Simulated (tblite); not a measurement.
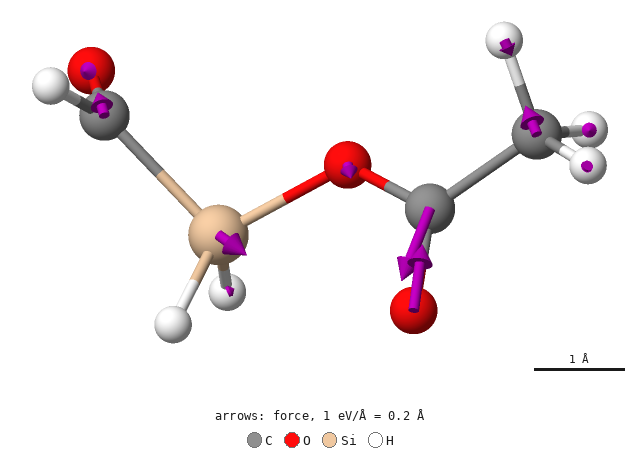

Starting geometry of C3H6O3Si with the computed forces as purple arrows. Style: ball-and-stick. Shown from a free direction.

Theory: GFN2-xTB geometry optimisation, gas phase in tblite. 

What follows when this structure is relaxed?

Answer. It isn't relaxed: the largest force vector, on a C atom, is 4.58 eV/Å. The final displacements have little in common with the starting forces (cosine between the two patterns 0.18). The energy falls by 14.3 kcal/mol in 104 geometry steps. The atom that moves furthest after the best rigid fit is an H atom (1.54 Å). Largest moves by element: H 1.54 Å, O 1.14 Å, C 0.18 Å, Si 0.15 Å. Some distances before and after: C–Si 1.850 → 1.917 Å, C–O 1.265 → 1.199 Å, O–Si 1.718 → 1.659 Å, C–H 1.127 → 1.086 Å. Bond angles that change, for instance: O–Si–C 105.9° → 99.4°, Si–C–O 116.9° → 123.0°, H–Si–H 107.8° → 113.8°. Among other motions, groups turn about C–Si by about 85°, O–Si by about 35°.

Run time: the GFN2-xTB geometry optimisation behind this (13 atoms in its input) took 0.61 s on one thread of Arm Neoverse V1, with a peak memory of 0.18 GiB. The host was shared with other jobs, which can slow a run.
